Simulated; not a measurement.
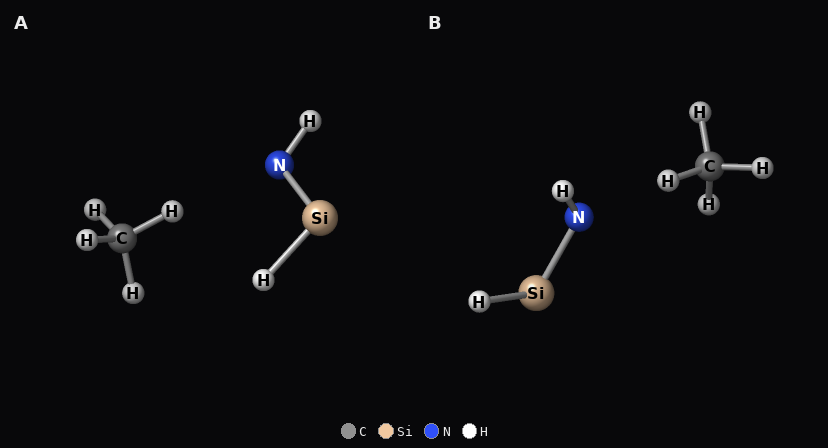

2 stationary structures of one formula. State: charge −1, singlet. Geometries: PBE0-D4/def2-TZVPD. Electronic energies: RHF-CCSD(T) (frozen core)/def2-TZVPPD, without zero-point energy. No frequency run is at hand to confirm each as a minimum.

Question: Which structure is the most stable?

Answer: A is lowest; B lies 5.8 kJ/mol above it.

Give E(B) − E(A) in kJ/mol at these levels too: B3LYP-D4/def2-TZVPPD; PBE-D4/def2-TZVPPD; RHF-CCSD(T) (frozen core)/def2-TZVPPD; ωB97M-V/def2-TZVPPD; PBE0-D4/def2-TZVPD; PBE0-D4/def2-TZVPPD; r2SCAN-D4/def2-TZVPPD.

```json
{"level": "B3LYP-D4/def2-TZVPPD", "E(B) − E(A) (kJ/mol)": "+3.8"}
{"level": "PBE-D4/def2-TZVPPD", "E(B) − E(A) (kJ/mol)": "+4.1"}
{"level": "RHF-CCSD(T) (frozen core)/def2-TZVPPD", "E(B) − E(A) (kJ/mol)": "+5.8"}
{"level": "ωB97M-V/def2-TZVPPD", "E(B) − E(A) (kJ/mol)": "+4.8"}
{"level": "PBE0-D4/def2-TZVPD", "E(B) − E(A) (kJ/mol)": "+4.3"}
{"level": "PBE0-D4/def2-TZVPPD", "E(B) − E(A) (kJ/mol)": "+4.4"}
{"level": "r2SCAN-D4/def2-TZVPPD", "E(B) − E(A) (kJ/mol)": "+5.4"}
```

Timing: 14 timed runs behind this (inputs of 9 atoms) took 2.3 to 85 s of wall time each (median 4.6 s), on 2 threads of Arm Neoverse V1. Among them: PBE-D4/def2-TZVPPD (2 runs), 2.3 to 2.5 s each; PBE0-D4/def2-TZVPD (2 runs), 83 to 85 s each. Each time covers all that its run computed. The hosts were shared with other jobs. The program was a development build.
